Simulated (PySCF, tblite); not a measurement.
**AuCl₂−, a complex of two parts: infrared bands, NMR shifts, interaction energy and spin-spin couplings**

Aim: the infrared bands, NMR shifts, interaction energy and spin-spin couplings of `[Cl][Au]` with `[Cl-]`.

Programs: tblite 0.8.0 and PySCF 2.14.0. All values are calculated, for the isolated system unless a continuum is named. Atoms count from 0, parts from 1.

## 1. The system as given

3 atoms, charge -1, multiplicity 1; geometry: rigid parts in contact. Parts: 1 = atoms 0–1, `[Cl][Au]`, charge 0; 2 = atom 2, `[Cl-]`, charge -1.

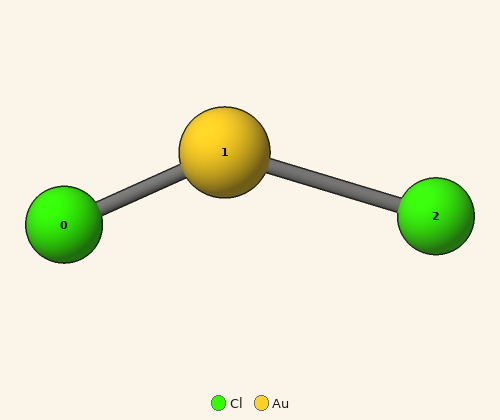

The starting geometry (chlorine green, gold amber), atoms numbered.

## 2. Bringing the parts together with GFN1-xTB

Job settings and geometry (Å):

```
{"job": {"kind": "dock", "xc": "GFN1-xTB", "basis": "xTB"}, "charge": -1, "multiplicity": 1, "parts": [{"atoms": "0-1", "charge": 0, "multiplicity": 1}, {"atoms": "2-2", "charge": -1, "multiplicity": 1}]}
Cl     0.046482     0.659560     0.869239
Au    -0.046482    -0.659560    -0.869239
Cl    -0.803199    -3.222501    -1.481681
```

Level: GFN1-xTB search for minima from random contacts, gas phase.

Command:

```sh
OMP_NUM_THREADS=1 python cluster_run.py task.json out
```

This one command runs all jobs of the session in turn.

The log of the run:

```text
step      E/eV     max force
  0    -347.66874    2.315
  1    -347.77529    1.788
  2    -347.98202    0.946
  3    -348.03663    0.817
  4    -348.05483    0.841
  5    -348.11755    1.003
  6    -348.20808    0.907
  7    -348.25010    1.138
  8    -348.27562    0.793
  9    -348.34070    0.594
 10    -348.36284    0.298
 11    -348.36571    0.136
 12    -348.36636    0.016
 13    -348.36637    0.004

distinct minima (kcal/mol above the lowest): 0.00
binding energy -50.887 kcal/mol
```

Relaxation path:

```
step  energy from step 0 (eV)  largest force (eV/Å)
   0                   0.0000                2.3149
   1                  -0.1065                1.7880
   2                  -0.3133                0.9453
   3                  -0.3679                0.8164
   4                  -0.3861                0.8406
   5                  -0.4488                1.0033
   6                  -0.5393                0.9072
   7                  -0.5814                1.1388
   8                  -0.6069                0.7927
   9                  -0.6720                0.5935
  10                  -0.6941                0.2981
  11                  -0.6970                0.1356
  12                  -0.6976                0.0164
  13                  -0.6976                0.0044
```

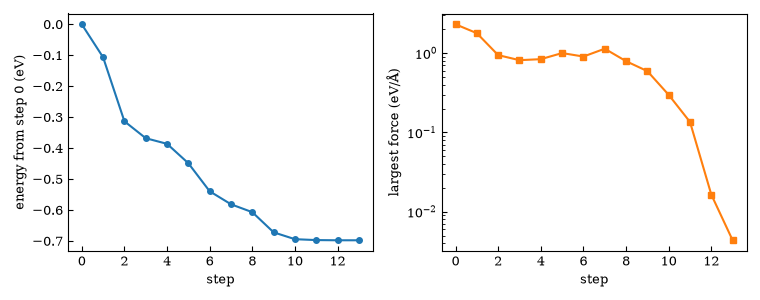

Energy and largest force along the relaxation.

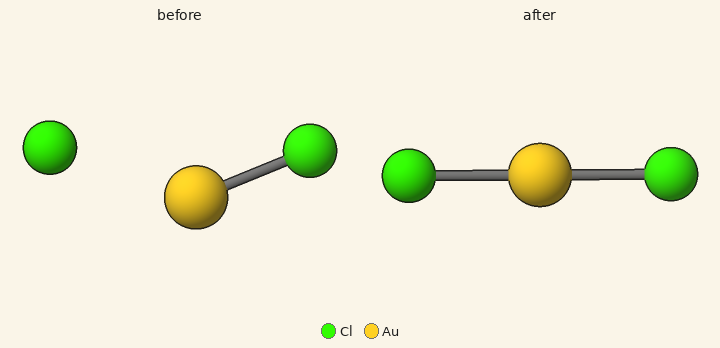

The geometry before (left) and after (right).

Distances of close pairs at the start and the end, largest changes first:

```
   bond  before (Å)  after (Å)  change (Å)
Au1–Cl2       2.742      2.326      -0.415
Cl0–Au1       2.184      2.327      +0.142
```

Bonds that formed: Au1–Cl2.

Contacts between the parts in the structure taken on (a selection, picked against the atoms' radii; other short pairs can be missing):

```
    atoms  distance (Å)  kind (by distance and angle)  angle (°)
Au1···Cl2          2.33              bonding distance          –
```

## 3. Infrared spectrum: GFN1-xTB

Job settings and geometry (Å):

```
{"job": {"kind": "ir", "xc": "GFN1-xTB", "basis": "xTB"}, "charge": -1, "multiplicity": 1, "parts": [{"atoms": "0-1", "charge": 0, "multiplicity": 1}, {"atoms": "2-2", "charge": -1, "multiplicity": 1}]}
Cl     0.146480     0.862928     0.726059
Au    -0.267558    -1.073987    -0.494437
Cl    -0.682122    -3.011442    -1.713303
```

Level: GFN1-xTB harmonic vibrations, gas phase.

The log of the run:

```text
mode    cm-1     km/mol
  1      81.9     17.35
  2      81.9     17.35
  3     259.9      0.01
  4     273.4    135.17
```

The strongest bands and the atoms that carry them:

```
cm⁻¹  km/mol                         atoms
  82    17.4  Cl2 37 %, Cl0 37 %, Au1 26 %
  82    17.4  Cl2 37 %, Cl0 37 %, Au1 26 %
 273   135.2  Cl2 37 %, Cl0 36 %, Au1 26 %
```

Strongest bands of the parts alone (cm⁻¹, km/mol): part 1: 363 (8). Tight-binding stretches of bonds to Ge, As and heavier atoms can be hundreds of cm⁻¹ off.

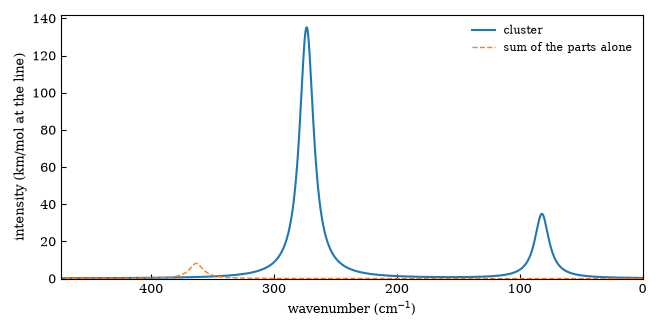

Infrared spectrum, unscaled, lines 14 cm⁻¹ wide, with the parts alone dashed.

On forming the cluster at 298.15 K and 1 atm (harmonic, kcal/mol): zero-point energy +0.48, all enthalpy terms beyond the electronic energy +0.33, −TΔS +8.01.

## 4. Optimising the geometry at PBE0-D3(BJ)/def2-SVPD

Job settings and geometry (Å):

```
{"job": {"xc": "PBE0", "basis": "def2-SVPD", "d3": "d3bj", "grid": 2, "kind": "geom", "shake": 0.01}, "charge": -1, "multiplicity": 1, "parts": [{"atoms": "0-1", "charge": 0, "multiplicity": 1}, {"atoms": "2-2", "charge": -1, "multiplicity": 1}]}
Cl     0.166889     0.837371     0.730240
Au    -0.273235    -1.078513    -0.496593
Cl    -0.702322    -3.013762    -1.721955
```

The log of the run:

```text
step   0  E = -1055.74609881  max force = 0.002245
step   1  E = -1055.74609693  max force = 0.000846
step   2  E = -1055.74610312  max force = 0.000350
optimisation converged
```

Run time: 16 s. Hardware: 1 thread of Arm Neoverse N1, shared host; peak memory 0.39 GiB.

Step by step:

```
step  energy from step 0 (eV)  largest force component (eV/Å)
   0                   0.0000                          0.1154
   1                   0.0001                          0.0435
   2                  -0.0001                          0.0180
```

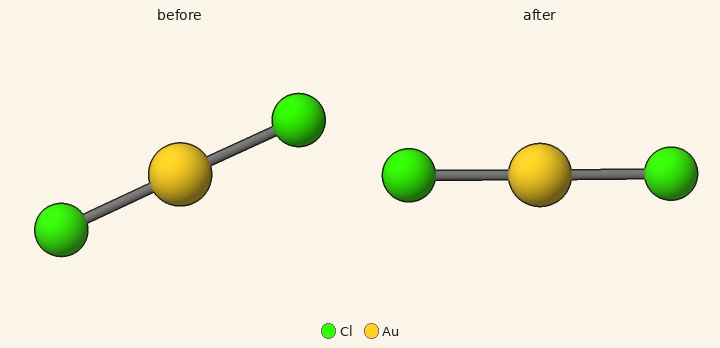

The geometry before (left) and after (right).

Close pairs (by a distance rule), those that changed most:

```
   bond  before (Å)  after (Å)  change (Å)
Cl0–Au1       2.317      2.329      +0.012
Au1–Cl2       2.330      2.328      -0.002
```

The end geometry stands in the next job.

```
                         at the end point         value
  point group (found at 0.08 Å tolerance)         Dinfh
rotational constants (GHz, main isotopes)  1.333, 1.333
```

Contacts at the end point (a selection, picked against the atoms' radii; other short pairs can be missing):

```
    atoms  distance (Å)  kind (by distance and angle)  angle (°)
Au1···Cl2          2.33              bonding distance          –
```

Against the parts relaxed at this level the binding energy is -74.02 kcal/mol, without counterpoise.

## 5. Nuclear shieldings: PBE0/def2-SVP+pcSseg-1

Job settings and geometry (Å):

```
{"job": {"kind": "nmr", "xc": "PBE0", "basis": {"default": "pcSseg-1", "Au": "def2-SVP"}}, "charge": -1, "multiplicity": 1, "parts": [{"atoms": "0-1", "charge": 0, "multiplicity": 1}, {"atoms": "2-2", "charge": -1, "multiplicity": 1}]}
Cl     1.072933     0.445483     0.634052
Au    -0.264374    -1.089747    -0.497225
Cl    -1.615886    -2.612707    -1.625677
```

With the program's defaults for keys left out, this is: GIAO PBE0/pcSseg-1 Au:def2-SVP NMR shielding, scalar relativity only through core potentials, gas phase.

The log of the run:

```text
coarse grid: 21568 points
cycle   1  E = -1054.9879151869  dE = -1.093e+01  |g| = 1.842e+00  |ddm| = 9.915e+00
cycle   2  E = -1042.4790870885  dE =  1.251e+01  |g| = 5.235e+00  |ddm| = 1.350e+01
cycle   3  E = -1055.8701634265  dE = -1.339e+01  |g| = 6.130e-01  |ddm| = 1.280e+01
cycle   4  E = -1055.9660130311  dE = -9.585e-02  |g| = 2.029e-01  |ddm| = 1.057e+00
cycle   5  E = -1055.9748254310  dE = -8.812e-03  |g| = 3.875e-02  |ddm| = 2.403e-01
cycle   6  E = -1055.9750798014  dE = -2.544e-04  |g| = 1.041e-02  |ddm| = 4.692e-02
cycle   7  E = -1055.9751064376  dE = -2.664e-05  |g| = 1.001e-03  |ddm| = 1.227e-02
cycle   8  E = -1055.9751066973  dE = -2.597e-07  |g| = 2.084e-04  |ddm| = 1.420e-03
final grid: 39088 points
cycle   9  E = -1055.9751293522  dE = -2.259e-08  |g| = 2.755e-04  |ddm| = 7.623e-04
cycle  10  E = -1055.9751293325  dE =  1.968e-08  |g| = 4.027e-04  |ddm| = 7.839e-04
cycle  11  E = -1055.9751293707  dE = -3.824e-08  |g| = 2.632e-05  |ddm| = 4.609e-04
cycle  12  E = -1055.9751293709  dE = -1.551e-10  |g| = 2.946e-06  |ddm| = 3.043e-05
converged SCF energy = -1055.9751293709

GIAO shielding tensors (ppm)
atom      isotropic    diamagn.    paramagn.     s11        s22        s33       span
  0 Cl    1133.777    1147.860     -14.084   1120.924   1120.937   1159.469     38.545
  1 Au         nan         nan         nan        nan        nan        nan        nan
  2 Cl    1137.099    1147.859     -10.760   1125.900   1125.915   1159.482     33.582

== part 1 alone, relaxed ==
coarse grid: 15256 points
cycle   1  E = -594.9509936569  dE = -1.092e+01  |g| = 1.670e+00  |ddm| = 9.661e+00
cycle   2  E = -584.4174525875  dE =  1.053e+01  |g| = 5.074e+00  |ddm| = 8.356e+00
cycle   3  E = -595.7260035974  dE = -1.131e+01  |g| = 3.518e-01  |ddm| = 7.205e+00
cycle   4  E = -595.7213878902  dE =  4.616e-03  |g| = 3.711e-01  |ddm| = 8.029e-01
cycle   5  E = -595.7607804022  dE = -3.939e-02  |g| = 7.363e-02  |ddm| = 5.769e-01
cycle   6  E = -595.7618926147  dE = -1.112e-03  |g| = 2.092e-02  |ddm| = 6.318e-02
cycle   7  E = -595.7619950316  dE = -1.024e-04  |g| = 5.040e-03  |ddm| = 1.866e-02
cycle   8  E = -595.7620013374  dE = -6.306e-06  |g| = 1.061e-03  |ddm| = 5.610e-03
final grid: 27336 points
cycle   9  E = -595.7620608940  dE = -1.233e-09  |g| = 1.054e-03  |ddm| = 2.039e-03
cycle  10  E = -595.7620605849  dE =  3.090e-07  |g| = 1.486e-03  |ddm| = 3.120e-03
cycle  11  E = -595.7620611440  dE = -5.591e-07  |g| = 1.598e-04  |ddm| = 2.017e-03
cycle  12  E = -595.7620611500  dE = -6.024e-09  |g| = 1.833e-05  |ddm| = 1.891e-04
cycle  13  E = -595.7620611501  dE = -7.310e-11  |g| = 2.583e-06  |ddm| = 1.846e-05
converged SCF energy = -595.7620611501

GIAO shielding tensors (ppm)
atom      isotropic    diamagn.    paramagn.     s11        s22        s33       span
  0 Cl     976.747    1145.591    -168.844    885.859    885.862   1158.520    272.661
  1 Au         nan         nan         nan        nan        nan        nan        nan

== part 2 alone, relaxed ==
coarse grid: 1624 points
cycle   1  E = -460.0282029295  dE = -1.488e-01  |g| = 4.053e-01  |ddm| = 3.880e-01
cycle   2  E = -460.0471761398  dE = -1.897e-02  |g| = 3.913e-01  |ddm| = 1.030e+00
cycle   3  E = -460.0797156713  dE = -3.254e-02  |g| = 2.437e-02  |ddm| = 4.112e-01
cycle   4  E = -460.0798637477  dE = -1.481e-04  |g| = 1.272e-03  |ddm| = 2.876e-02
cycle   5  E = -460.0798640900  dE = -3.422e-07  |g| = 1.862e-05  |ddm| = 1.476e-03
final grid: 11752 points
cycle   6  E = -460.0845496016  dE = -5.559e-06  |g| = 2.330e-03  |ddm| = 3.514e-03
cycle   7  E = -460.0845497606  dE = -1.590e-07  |g| = 1.355e-03  |ddm| = 2.508e-03
cycle   8  E = -460.0845499996  dE = -2.390e-07  |g| = 1.596e-04  |ddm| = 1.344e-03
cycle   9  E = -460.0845500057  dE = -6.164e-09  |g| = 4.610e-06  |ddm| = 1.979e-04
cycle  10  E = -460.0845500057  dE = -4.718e-12  |g| = 2.137e-08  |ddm| = 5.134e-06
converged SCF energy = -460.0845500057

GIAO shielding tensors (ppm)
atom      isotropic    diamagn.    paramagn.     s11        s22        s33       span
  0 Cl    1150.043    1150.043       0.000   1150.043   1150.043   1150.043      0.000
```

Run time: 10 s. Hardware: 1 thread of Arm Neoverse N1, shared host; peak memory 0.39 GiB.

No reference compound was run at this level, so shieldings alone are listed. Atoms listed in one row are averaged.

```
   atoms            environment  σ (ppm)
Cl0, Cl2  chlorine bonded to Au     1135
```

Atoms past Kr carry core potentials, so their printed shieldings have no meaning and are left out of the table.

Charges from the same density, by scheme (e):

```
   atoms  Mulliken  ESP fit
Cl0, Cl2     -0.53    -0.52
     Au1      0.06     0.03
```

ESP fit charges:

```
atom  value (e)
 Cl0      -0.52
 Au1       0.03
 Cl2      -0.52
```

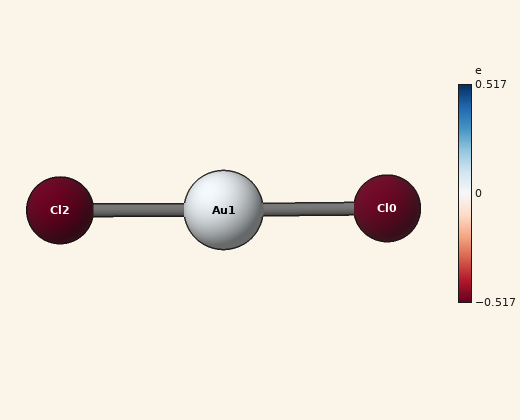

ESP fit charges, as colours on the atoms.

Mayer bond orders: Cl0–Au1 0.71, Au1–Cl2 0.71.

With diffuse functions Mulliken charges and Mayer bond orders lose their meaning; the other schemes are steadier.

What binding changes (parts relaxed alone, same level, their own basis):

```
atom  σ alone (ppm)  σ in the cluster  shift on binding (ppm)
 Cl0         976.75           1133.78                 -157.03
 Cl2        1150.04           1137.10                  +12.94
```

(Part 1 of 3 ends here.)
